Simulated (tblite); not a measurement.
## B2SiH4S: geometry relaxation (part 1 of 2)

- system: B2SiH4S
- method: GFN1-xTB, R-SCC (tblite 0.8.0)

The geometry comes from this level: GFN2-xTB.

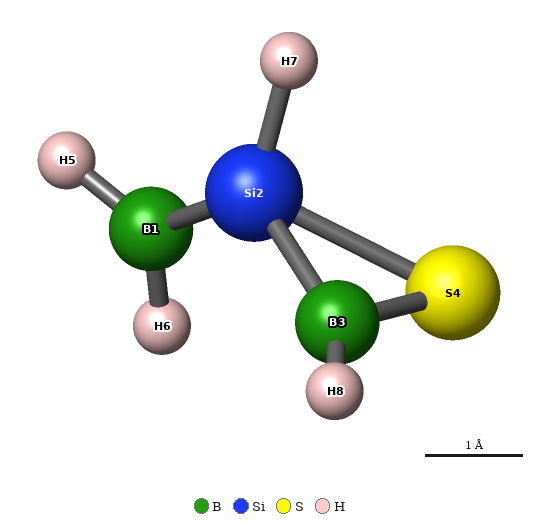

**Figure 1.** The structure as given in the input (ball-and-stick view, seen at a tilt; atoms are numbered from 1 in the order of the input). Bond lengths as drawn: B–H 1.16 to 1.17 Å, B–S 1.73 Å, B–Si 1.91 to 1.94 Å, H–Si 1.47 Å and S–Si 2.31 Å.

Input file (calc.py)
```python
"""GFN1-xTB geometry optimisation"""
import json
import numpy as np
from tblite.interface import Calculator
from tblite.interface import symbols_to_numbers
from scipy.optimize import minimize

symbols = list(map(str, np.loadtxt("input.xyz", skiprows=2, usecols=0, dtype=str, ndmin=1)))
numbers = np.array(symbols_to_numbers(symbols))
positions = np.loadtxt("input.xyz", skiprows=2, usecols=(1, 2, 3), ndmin=2) / 0.5291772

calc = Calculator("GFN1-xTB", numbers, positions, charge=0, uhf=0)
calc.set("verbosity", 0)
calc.set("accuracy", 0.01)
last, frames, energies, grads = [None], [], [], []

def fun(x):
    calc.update(x.reshape(-1, 3))
    last[0] = calc.singlepoint(last[0])
    return float(last[0].get('energy')), last[0].get('gradient').ravel()

def show(x):
    e, g = fun(x)
    frames.append(x.reshape(-1, 3).tolist())
    energies.append(e)
    grads.append(g.reshape(-1, 3).tolist())
    print(f"{len(energies) - 1:4d} {e:16.9f} {np.abs(g).max():12.3e} {np.linalg.norm(g):12.3e}")

print("step      energy/Eh       max grad     grad norm")
show(positions.ravel())
opt = minimize(fun, positions.ravel(), jac=True, method="BFGS", callback=show, options={"gtol": 3e-05, "maxiter": 500})
print("converged:", opt.success, "-", opt.message)
fun(opt.x)
sp = last[0]
final = opt.x.reshape(-1, 3)
print("final geometry (angstrom)")
for s, p in zip(symbols, final * 0.529177210903):
    print(f"{s:<2} {p[0]:12.6f} {p[1]:12.6f} {p[2]:12.6f}")
print(f"total energy: {sp.get('energy'):.8f} Eh")
eps = np.atleast_2d(sp.get("orbital-energies")) * 27.211386
occ = np.atleast_2d(sp.get("orbital-occupations"))
filled = occ.sum(axis=0) if eps.shape[0] == 1 else occ[0]
homo = np.nonzero(filled > 0.5)[0].max()
print(f"HOMO {eps[0, homo]:.4f} eV")
if homo + 1 < eps.shape[1]:
    print(f"LUMO {eps[0, homo + 1]:.4f} eV, gap {eps[0, homo + 1] - eps[0, homo]:.4f} eV")
mu = sp.get("dipole") * 2.541746
print(f"Dipole moment: {np.linalg.norm(mu):.4f} D, components " + " ".join(f"{c:.4f}" for c in mu))
q = sp.get("charges")
print("Charges:", " ".join(f"{s}{i + 1}={c:+.4f}" for i, (s, c) in enumerate(zip(symbols, q))))
out = {k: np.asarray(sp.get(k)).tolist() for k in ("energy", "gradient", "charges", "dipole", "orbital-energies", "orbital-occupations")}
out.update(symbols=symbols, positions=(positions * 0.529177210903).tolist(), final=final.tolist(), frames=frames, step_energies=energies, grads=grads, success=bool(opt.success))
json.dump(out, open("results.json", "w"))
```

File input.xyz
```
8

B     -0.381250     1.644400    -0.077040
Si     0.617410     0.017690     0.059820
B     -0.150530    -1.723550     0.443290
S     -0.257950    -1.651500    -1.278060
H      0.102770     2.673680     0.199390
H     -1.527970     1.636440    -0.317730
H      2.058130    -0.065400    -0.243620
H     -0.460620    -2.531760     1.213950
```

Machine: 1 thread of Intel Xeon @ 2.70GHz, 189 GiB of memory available, shared host.

Launch command:
```bash
python calc.py
```

What the program printed
```
step      energy/Eh       max grad     grad norm
   0    -10.446523463    2.851e-02    5.736e-02
   1    -10.449415509    2.269e-02    4.523e-02
   2    -10.453908684    1.881e-02    2.871e-02
   3    -10.456360393    1.042e-02    2.094e-02
   4    -10.456752351    8.070e-03    1.768e-02
   5    -10.457366296    4.951e-03    1.140e-02
   6    -10.457745863    5.665e-03    9.296e-03
   7    -10.457842208    5.163e-03    9.085e-03
   8    -10.458008047    4.068e-03    8.236e-03
   9    -10.458239525    2.840e-03    6.678e-03
  10    -10.458325411    2.366e-03    4.856e-03
  11    -10.458352294    1.173e-03    3.018e-03
  12    -10.458365334    9.325e-04    2.254e-03
  13    -10.458373939    9.093e-04    2.508e-03
  14    -10.458388349    1.338e-03    3.099e-03
  15    -10.458411627    1.748e-03    3.789e-03
  16    -10.458444310    1.726e-03    4.158e-03
  17    -10.458467094    1.664e-03    3.555e-03
  18    -10.458487408    1.776e-03    2.890e-03
  19    -10.458502923    1.586e-03    3.031e-03
  20    -10.458522159    1.669e-03    3.595e-03
  21    -10.458546308    1.874e-03    3.866e-03
  22    -10.458570236    1.889e-03    3.141e-03
  23    -10.458583608    9.789e-04    1.818e-03
  24    -10.458588070    5.765e-04    1.138e-03
  25    -10.458589900    4.758e-04    1.015e-03
  26    -10.458592054    6.132e-04    1.089e-03
  27    -10.458594920    7.333e-04    1.234e-03
  28    -10.458597731    5.361e-04    1.134e-03
  29    -10.458599451    3.336e-04    7.917e-04
  30    -10.458600300    2.356e-04    6.148e-04
  31    -10.458600992    2.687e-04    6.447e-04
  32    -10.458601871    2.756e-04    7.184e-04
  33    -10.458602699    2.913e-04    6.207e-04
  34    -10.458603176    1.835e-04    4.070e-04
  35    -10.458603410    1.512e-04    3.422e-04
  36    -10.458603638    1.712e-04    3.994e-04
  37    -10.458603986    2.163e-04    4.834e-04
  38    -10.458604378    1.885e-04    4.414e-04
  39    -10.458604604    9.814e-05    2.557e-04
  40    -10.458604681    7.984e-05    1.577e-04
  41    -10.458604720    7.417e-05    1.657e-04
  42    -10.458604784    1.084e-04    2.120e-04
  43    -10.458604887    1.361e-04    2.652e-04
  44    -10.458605040    1.330e-04    2.898e-04
  45    -10.458605169    1.213e-04    2.432e-04
  46    -10.458605252    7.353e-05    1.881e-04
  47    -10.458605314    7.426e-05    1.863e-04
  48    -10.458605385    1.008e-04    2.233e-04
  49    -10.458605496    1.404e-04    2.772e-04
  50    -10.458605661    2.055e-04    3.228e-04
  51    -10.458605839    2.024e-04    3.145e-04
  52    -10.458605991    1.220e-04    2.530e-04
  53    -10.458606084    8.225e-05    1.918e-04
  54    -10.458606142    6.757e-05    1.709e-04
  55    -10.458606197    8.483e-05    1.896e-04
  56    -10.458606280    1.091e-04    2.430e-04
  57    -10.458606409    1.545e-04    3.023e-04
  58    -10.458606593    1.714e-04    3.120e-04
  59    -10.458606726    1.237e-04    2.108e-04
  60    -10.458606780    5.509e-05    9.545e-05
  61    -10.458606793    2.585e-05    7.071e-05
converged: True - Optimization terminated successfully.
final geometry (angstrom)
B     -0.361977     1.639842    -0.091716
Si     0.597387    -0.066780    -0.145537
B     -0.153423    -1.707746     0.545073
S     -0.171706    -1.684580    -1.299954
H      0.119900     2.701684     0.178810
H     -1.554337     1.697889    -0.218591
H      2.050160     0.019359    -0.190882
H     -0.526014    -2.599668     1.222797
total energy: -10.45860679 Eh
HOMO -10.6632 eV
LUMO -8.9400 eV, gap 1.7232 eV
Dipole moment: 0.9810 D, components 0.3218 0.6786 0.6312
Charges: B1=+0.1355 Si2=+0.0977 B3=+0.1640 S4=-0.1424 H5=-0.0675 H6=-0.0662 H7=-0.0624 H8=-0.0588
```

Trajectory as extended XYZ (Å, eV, eV/Å), 26 of the 62 frames kept, from step=0 to step=61
```
8
Properties=species:S:1:pos:R:3:forces:R:3 step=0 energy=-284.26439
B    -0.3812    1.6444   -0.0770    0.4048  -0.2063  -0.0269
Si    0.6174    0.0177    0.0598    0.1557  -1.3763  -1.0970
B    -0.1505   -1.7235    0.4433    0.0519   0.0417   1.4661
S    -0.2580   -1.6515   -1.2781    0.3427   0.9715  -0.9026
H     0.1028    2.6737    0.1994    0.0158   0.6879   0.0902
H    -1.5280    1.6364   -0.3177   -0.5426   0.1309  -0.0529
H     2.0581   -0.0654   -0.2436   -0.2835   0.2361   0.1738
H    -0.4606   -2.5318    1.2140   -0.1447  -0.4856   0.3493
8
Properties=species:S:1:pos:R:3:forces:R:3 step=2 energy=-284.46535
B    -0.3684    1.6381   -0.0772    0.1082  -0.0274   0.0662
Si    0.6201   -0.0305    0.0175   -0.1497  -0.4647  -0.9673
B    -0.1487   -1.7206    0.4858   -0.0357  -0.0566   0.3508
S    -0.2444   -1.6161   -1.2994    0.2692   0.5588   0.1842
H     0.1022    2.6964    0.2018   -0.1135   0.1999  -0.0373
H    -1.5438    1.6413   -0.3189    0.0488   0.1002   0.0471
H     2.0500   -0.0567   -0.2373    0.0558   0.1756   0.1230
H    -0.4671   -2.5519    1.2278   -0.1832  -0.4857   0.2334
8
Properties=species:S:1:pos:R:3:forces:R:3 step=5 energy=-284.55943
B    -0.3574    1.6360   -0.0727   -0.0016   0.0813   0.0296
Si    0.6145   -0.0633   -0.0575   -0.0436   0.1515  -0.2241
B    -0.1500   -1.7241    0.5306    0.0386   0.1014  -0.0336
S    -0.2287   -1.5801   -1.3046   -0.0878  -0.2546   0.1554
H     0.0929    2.7146    0.1992   -0.0982  -0.0396  -0.0458
H    -1.5421    1.6501   -0.3147    0.1760   0.0556   0.0874
H     2.0533   -0.0406   -0.2254    0.1199   0.1165   0.0946
H    -0.4825   -2.5925    1.2451   -0.1033  -0.2120  -0.0635
8
Properties=species:S:1:pos:R:3:forces:R:3 step=7 energy=-284.57238
B    -0.3562    1.6403   -0.0698    0.0780   0.0072  -0.0432
Si    0.6111   -0.0538   -0.0845    0.0648  -0.1597   0.0006
B    -0.1497   -1.7229    0.5384    0.0550   0.1430   0.0372
S    -0.2316   -1.5899   -1.2972   -0.0920  -0.2655   0.0379
H     0.0851    2.7140    0.1956    0.0049   0.1146   0.0275
H    -1.5296    1.6548   -0.3085   -0.0799   0.0428   0.0531
H     2.0621   -0.0310   -0.2179   -0.0274   0.0941   0.0734
H    -0.4912   -2.6116    1.2439   -0.0034   0.0234  -0.1865
8
Properties=species:S:1:pos:R:3:forces:R:3 step=10 energy=-284.58553
B    -0.3468    1.6446   -0.0727   -0.0085  -0.0181  -0.0725
Si    0.6143   -0.0622   -0.1121   -0.0281  -0.0399  -0.0051
B    -0.1450   -1.7099    0.5521   -0.0430  -0.1001   0.0939
S    -0.2433   -1.6275   -1.2850    0.0420  -0.0122  -0.0306
H     0.0790    2.7267    0.1956    0.0563   0.0194   0.0274
H    -1.5266    1.6642   -0.2960   -0.0361   0.0063   0.0477
H     2.0674   -0.0111   -0.2024   -0.0239   0.0230   0.0108
H    -0.4991   -2.6249    1.2206    0.0413   0.1217  -0.0714
8
Properties=species:S:1:pos:R:3:forces:R:3 step=12 energy=-284.58662
B    -0.3461    1.6443   -0.0757   -0.0138   0.0094  -0.0415
Si    0.6138   -0.0658   -0.1128   -0.0418   0.0175  -0.0182
B    -0.1454   -1.7106    0.5548   -0.0062  -0.0019  -0.0180
S    -0.2427   -1.6311   -1.2850    0.0479  -0.0072  -0.0059
H     0.0809    2.7284    0.1967    0.0353  -0.0419   0.0045
H    -1.5286    1.6651   -0.2935   -0.0013   0.0080   0.0451
H     2.0663   -0.0089   -0.2010   -0.0140   0.0145   0.0084
H    -0.4981   -2.6215    1.2166   -0.0062   0.0016   0.0255
8
Properties=species:S:1:pos:R:3:forces:R:3 step=15 energy=-284.58788
B    -0.3475    1.6451   -0.0838    0.0106   0.0057   0.0195
Si    0.6082   -0.0656   -0.1156    0.0296   0.0226  -0.0136
B    -0.1470   -1.7120    0.5548    0.0223   0.0899  -0.0843
S    -0.2353   -1.6350   -1.2866    0.0269  -0.0468  -0.0092
H     0.0877    2.7239    0.1983    0.0183  -0.0368  -0.0159
H    -1.5309    1.6670   -0.2852   -0.0318   0.0270   0.0223
H     2.0629   -0.0054   -0.1988   -0.0418   0.0092   0.0115
H    -0.4980   -2.6179    1.2170   -0.0340  -0.0709   0.0697
8
Properties=species:S:1:pos:R:3:forces:R:3 step=17 energy=-284.58939
B    -0.3489    1.6470   -0.0963   -0.0052  -0.0205   0.0856
Si    0.6005   -0.0639   -0.1251    0.0780   0.0015  -0.0168
B    -0.1489   -1.7104    0.5531   -0.0009   0.0517  -0.0498
S    -0.2222   -1.6476   -1.2889    0.0193  -0.0541  -0.0273
H     0.0995    2.7155    0.1998    0.0082   0.0008  -0.0338
H    -1.5356    1.6728   -0.2686   -0.0458   0.0494  -0.0061
H     2.0559    0.0031   -0.1929   -0.0370  -0.0022   0.0042
H    -0.5003   -2.6165    1.2189   -0.0167  -0.0265   0.0440
8
Properties=species:S:1:pos:R:3:forces:R:3 step=20 energy=-284.59089
B    -0.3514    1.6462   -0.0980   -0.0502  -0.0258   0.0599
Si    0.5994   -0.0636   -0.1367   -0.0519  -0.0323  -0.0113
B    -0.1514   -1.7067    0.5500   -0.0296  -0.0663   0.0356
S    -0.2093   -1.6630   -1.2928    0.0349  -0.0032  -0.0114
H     0.1095    2.7096    0.1975    0.0007   0.0079  -0.0261
H    -1.5424    1.6830   -0.2551    0.0123   0.0400  -0.0013
H     2.0491    0.0107   -0.1873    0.0637  -0.0062  -0.0120
H    -0.5034   -2.6162    1.2225    0.0202   0.0858  -0.0334
8
Properties=species:S:1:pos:R:3:forces:R:3 step=22 energy=-284.59219
B    -0.3578    1.6430   -0.0925   -0.0261   0.0051  -0.0007
Si    0.5970   -0.0658   -0.1452   -0.0971  -0.0310   0.0093
B    -0.1555   -1.7063    0.5465    0.0105  -0.0373   0.0155
S    -0.1946   -1.6761   -1.2984    0.0264   0.0163   0.0193
H     0.1188    2.7043    0.1928   -0.0200  -0.0200  -0.0102
H    -1.5494    1.6954   -0.2448    0.0365   0.0200   0.0141
H     2.0461    0.0152   -0.1844    0.0718  -0.0040  -0.0160
H    -0.5046   -2.6098    1.2260   -0.0019   0.0510  -0.0312
8
Properties=species:S:1:pos:R:3:forces:R:3 step=24 energy=-284.59268
B    -0.3612    1.6421   -0.0920    0.0052   0.0034  -0.0100
Si    0.5926   -0.0667   -0.1475   -0.0061  -0.0055   0.0120
B    -0.1568   -1.7074    0.5447    0.0296   0.0048  -0.0064
S    -0.1869   -1.6815   -1.3004    0.0101   0.0022   0.0115
H     0.1230    2.7004    0.1910   -0.0215  -0.0108  -0.0039
H    -1.5515    1.7011   -0.2389    0.0074   0.0176   0.0108
H     2.0459    0.0171   -0.1837   -0.0006  -0.0049  -0.0124
H    -0.5052   -2.6051    1.2268   -0.0243  -0.0068  -0.0017
8
Properties=species:S:1:pos:R:3:forces:R:3 step=27 energy=-284.59287
B    -0.3617    1.6421   -0.0938   -0.0010  -0.0125  -0.0002
Si    0.5910   -0.0669   -0.1478    0.0377   0.0130   0.0028
B    -0.1543   -1.7079    0.5446    0.0036  -0.0196   0.0180
S    -0.1834   -1.6838   -1.2998    0.0062  -0.0036  -0.0092
H     0.1223    2.6984    0.1903    0.0028   0.0193   0.0010
H    -1.5514    1.7048   -0.2353   -0.0146   0.0080   0.0008
H     2.0455    0.0177   -0.1844   -0.0202  -0.0034  -0.0110
H    -0.5081   -2.6044    1.2262   -0.0146  -0.0013  -0.0023
8
Properties=species:S:1:pos:R:3:forces:R:3 step=29 energy=-284.59299
B    -0.3624    1.6412   -0.0936   -0.0075   0.0020   0.0013
Si    0.5917   -0.0673   -0.1479    0.0086   0.0072   0.0019
B    -0.1519   -1.7090    0.5450   -0.0070  -0.0170   0.0125
S    -0.1798   -1.6856   -1.2999    0.0060  -0.0024  -0.0028
H     0.1216    2.6979    0.1892    0.0143   0.0172   0.0026
H    -1.5522    1.7089   -0.2327   -0.0117  -0.0087  -0.0019
H     2.0446    0.0177   -0.1860    0.0048   0.0023  -0.0103
H    -0.5115   -2.6038    1.2260   -0.0075  -0.0005  -0.0032
```

Cost: the tblite run behind this (8 atoms in its input) took 1.5 s of wall time on one thread of Intel Xeon at 2.7 GHz. The machine was shared, so the time is rough.
